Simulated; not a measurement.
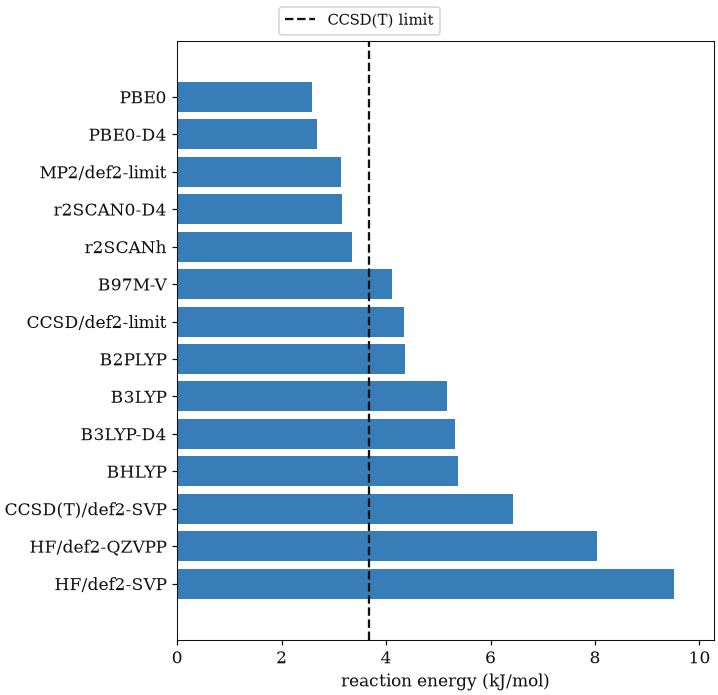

Electronic reaction energy of Si₂H₃SF₃ (F[SiH2]S[SiH](F)F) + SiH₃S₂Cl (SS[SiH2]Cl) → Si₂H₃SClF₂ (F[SiH](F)S[SiH2]Cl) + SiH₃S₂F (F[SiH2]SS) (SMILES in brackets) at several levels (functionals in def2-TZVPP unless a basis is named), isolated molecules at PBE0-D4 triple-zeta geometries, minima by their frequencies, no zero-point or thermal terms. The line is frozen-core CCSD(T) at the basis limit (MP2 extrapolated from triple and quadruple zeta, plus CCSD(T) less MP2 in a smaller set). B2PLYP holds a correlation term that converges slowly with the basis, so part of the distance to the limit is basis error. No dispersion term is added to PBE0, r2SCANh, B2PLYP, B3LYP and BHLYP. The distance of CCSD(T)/def2-SVP and HF/def2-SVP to the limit includes basis error.

**Which level comes closest to the line (CCSD(T) limit), and which misses most?**

Closest r2SCANh (3.3 kJ/mol), against 3.7 kJ/mol; farthest HF/def2-SVP (9.5 kJ/mol).

**Give the values.**

| level | kJ/mol | less CCSD(T) limit |
| --- | --- | --- |
| PBE0 | 2.6 | −1.1 |
| PBE0-D4 | 2.7 | −1.0 |
| MP2/def2-limit | 3.1 | −0.5 |
| r2SCAN0-D4 | 3.2 | −0.5 |
| r2SCANh | 3.3 | −0.3 |
| B97M-V | 4.1 | 0.4 |
| CCSD/def2-limit | 4.3 | 0.7 |
| B2PLYP | 4.4 | 0.7 |
| B3LYP | 5.2 | 1.5 |
| B3LYP-D4 | 5.3 | 1.6 |
| BHLYP | 5.4 | 1.7 |
| CCSD(T)/def2-SVP | 6.4 | 2.7 |
| HF/def2-QZVPP | 8.0 | 4.4 |
| HF/def2-SVP | 9.5 | 5.8 |
| CCSD(T) limit | 3.7 | 0.0 |

Caveats: one conformer of each flexible molecule.
